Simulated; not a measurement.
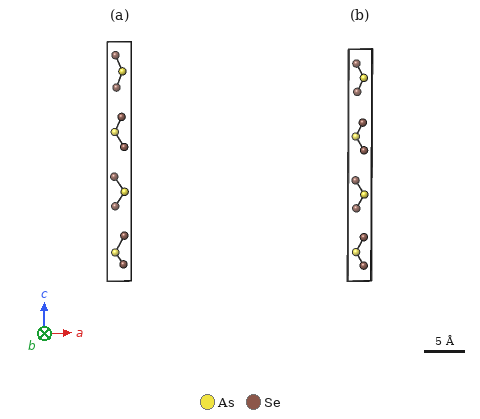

The structure of crystalline AsSe$_{2}$ (a generated structure, set up in P1) (coarse preliminary run) before (left) and after (right) a relaxation, at one scale.

The picture is a ball-and-stick view of the cell of the calculation, seen along the b axis.

Theory: DFT PBE, scalar-relativistic, plane waves, PAW.

Input
```yaml
crystal:
  lattice:
    - [3.5034529217, -0.0047196008, 0.0282948783]
    - [-1.755813755, 2.9660768914, -0.0037644618]
    - [0.2343400209, 0.0992955781, 30.2130905024]
  atoms:
    - { symbol: As, position: [0.3303132952, 0.6160888818, 0.1199609183] }
    - { symbol: As, position: [0.3116980635, 0.672333205, 0.623184937] }
    - { symbol: As, position: [0.7224356304, 0.3532318684, 0.3727652724] }
    - { symbol: As, position: [0.6283545881, 0.3658326831, 0.8758987378] }
    - { symbol: Se, position: [0.2850977992, 0.5967766725, 0.4367405177] }
    - { symbol: Se, position: [0.3374794891, 0.6362505982, 0.9440865082] }
    - { symbol: Se, position: [0.6730414394, 0.3614407282, 0.06994084] }
    - { symbol: Se, position: [0.7038716551, 0.3283455156, 0.5599585415] }
    - { symbol: Se, position: [0.7081784676, 0.371335564, 0.1896471134] }
    - { symbol: Se, position: [0.5924189533, 0.2920416829, 0.6859578762] }
    - { symbol: Se, position: [0.3269932171, 0.6798463207, 0.3129722387] }
    - { symbol: Se, position: [0.3801174019, 0.7264762795, 0.8088864986] }
basis:
  ecutwfc: 420
kpoints:
  mp_grid: { grid: [6, 6, 1] }
hamiltonian:
  xc: pbe
scf:
  occupations: { method: gaussian, width: 0.2 }
  lower_state_search: "off"
output:
  forces: true
  stress: true
  eigenvalues: true
relax:
  adjacent_minimum: "off"
  f_tol: 0.025
  max_steps: 60
  cell: { stress_tol: 0.25 }
```

Command:
```bash
dft run input.yaml --threads 1 --pin off --max-ram 2560MiB --backend cpu --events-out ev --progress --plain --runs-dir out
```

Question: Describe what moved and what it gained.

Answer: The run was cut off at its time limit before the relaxation converged, so the last structure is only a point on the way. After 2 geometry steps the energy has fallen by 1.158 eV per cell of the calculation. Largest force component: 2.3 eV/Å at the start, 0.39 eV/Å at the end. Pressure: −1.34 GPa at the start and 0.72 GPa at the end. Se6 moves most relative to the cell: 0.21 Å along [−2 3 −1]. By element the largest moves are Se 0.21 Å, As 0.18 Å. Cell: a 3.504 → 3.440 Å (−1.8 %), b 3.447 → 3.483 Å (+1.1 %), c 30.214 → 29.272 Å (−3.1 %), α 90.1° → 89.3°, γ 120.7° → 119.4°. Volume −2.6 %. Near-neighbour distances that change, for instance: As4–Se12 3.013 → 2.733 Å, As4–Se6 3.012 → 2.754 Å, As1–Se9 3.083 → 2.847 Å, As4–Se6 (another image) 2.991 → 2.764 Å. Among the angles between lasting bonds that change: Se6–As4–Se12 98.4° → 86.8°, Se7–As1–Se7 91.8° → 82.4°, As1–Se7–As1 91.8° → 82.4°. The space group stays P1 (No. 1).

Limits of the set-up: without a dispersion correction the spacing of layers or molecules that only dispersion holds together is unreliable.

Cost: the PBE cell relaxation behind this (12 atoms in its input) was stopped at its time limit after 3.9 min of wall time on one thread of Arm Neoverse V2, with a peak memory of 0.88 GiB. The host was shared, so the time is rough. The program was a development build.
